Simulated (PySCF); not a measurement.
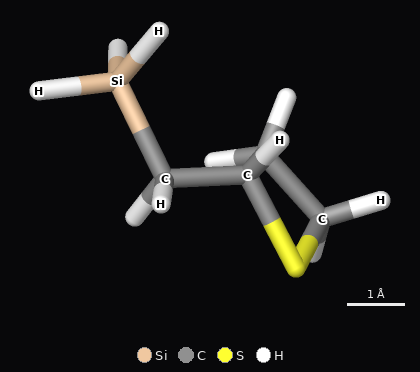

Fig. 1: The structure as given in the input (stick view, seen at a tilt).

**Run report: C$_{4}$H$_{10}$SSi, excited-state calculation**

C$_{4}$H$_{10}$SSi, computed with TDDFT OPBE/LANL2DZ, vertical, gas phase, core orbitals frozen in the response (PySCF 2.14.0).

The run did not end well. The geometry comes from this level: GFN2-xTB.

### Input
```
{"job": {"kind": "uv", "xc": "OPBE", "basis": "LANL2DZ", "nstates": 25, "ntriplets": 0, "tda": false, "scf": {"diis": false, "max_cycle": 64}}, "charge": 0, "multiplicity": 1}
Si     2.297746    -0.546578    -0.468816
C      0.667686     0.112835    -1.204965
C     -0.245066     0.698081    -0.159069
C     -0.888963    -0.278241     0.829408
C     -2.313542     0.259320     0.707716
S     -1.906351     1.252305    -0.775965
H      2.019100    -1.635940     0.469185
H      3.128657    -1.037312    -1.566704
H      2.972454     0.543364     0.237775
H      0.139374    -0.682595    -1.734628
H      0.892176     0.882976    -1.946042
H      0.225743     1.547974     0.338895
H     -0.818857    -1.302744     0.463868
H     -0.473291    -0.239419     1.836413
H     -2.615932     0.913335     1.523503
H     -3.088534    -0.478417     0.515159
```

The first line tells a small driver script what to run in PySCF; the rest is the geometry in Å.

Run on 1 CPU thread, shared host.

Run as:
```bash
OMP_NUM_THREADS=1 python <driver script> task.json out
```

### Log
```
final grid: 122224 points
cycle   1  E = -171.7090441608  dE = -2.091e+00  |g| = 1.301e+00  |ddm| = 5.888e+00
cycle   2  E = -171.2408623616  dE =  4.682e-01  |g| = 1.682e+00  |ddm| = 5.601e+00
cycle   3  E = -164.8908486831  dE =  6.350e+00  |g| = 3.837e+00  |ddm| = 1.554e+01
cycle   4  E = -141.7093093928  dE =  2.318e+01  |g| = 5.701e+00  |ddm| = 7.421e+01
cycle   5  E = -127.2438884071  dE =  1.447e+01  |g| = 6.371e+00  |ddm| = 7.811e+01
cycle   6  E = -121.7014024520  dE =  5.542e+00  |g| = 4.693e+00  |ddm| = 6.370e+01
cycle   7  E = -119.6196510544  dE =  2.082e+00  |g| = 6.080e+00  |ddm| = 5.930e+01
cycle   8  E = -112.1604361737  dE =  7.459e+00  |g| = 5.410e+00  |ddm| = 8.518e+01
cycle   9  E = -120.3754571834  dE = -8.215e+00  |g| = 5.856e+00  |ddm| = 8.679e+01
cycle  10  E = -82.3274825938  dE =  3.805e+01  |g| = 6.005e+00  |ddm| = 1.412e+02
[... 44 cycles left out ...]
cycle  55  E = -98.5524663903  dE =  1.653e+00  |g| = 5.738e+00  |ddm| = 6.444e+01
cycle  56  E = -100.2053294484  dE = -1.653e+00  |g| = 5.958e+00  |ddm| = 6.444e+01
cycle  57  E = -98.5524663903  dE =  1.653e+00  |g| = 5.738e+00  |ddm| = 6.444e+01
cycle  58  E = -100.2053294484  dE = -1.653e+00  |g| = 5.958e+00  |ddm| = 6.444e+01
cycle  59  E = -98.5524663903  dE =  1.653e+00  |g| = 5.738e+00  |ddm| = 6.444e+01
cycle  60  E = -100.2053294484  dE = -1.653e+00  |g| = 5.958e+00  |ddm| = 6.444e+01
cycle  61  E = -98.5524663903  dE =  1.653e+00  |g| = 5.738e+00  |ddm| = 6.444e+01
cycle  62  E = -100.2053294484  dE = -1.653e+00  |g| = 5.958e+00  |ddm| = 6.444e+01
cycle  63  E = -98.5524663903  dE =  1.653e+00  |g| = 5.738e+00  |ddm| = 6.444e+01
cycle  64  E = -100.2053294484  dE = -1.653e+00  |g| = 5.958e+00  |ddm| = 6.444e+01
SCF not converged, last energy = -100.2053294484
```

### What the run reported

| quantity | value |
| --- | --- |
| outcome | not converged |
| total energy | −100.205329 hartree |
| HOMO | −55.39 eV |
| LUMO | −51.60 eV |
| dipole moment | 316.69 D |
| wall time | 31 s |
| peak memory | 0.44 GiB |

### What went wrong

Some settings of this run were drawn to be unusual or wrong. The run did not converge. At least one of its steps failed, so the values that rest on that step are not results.

Hardware: one thread of Intel Xeon Platinum 8488C. The machine was shared with other jobs.
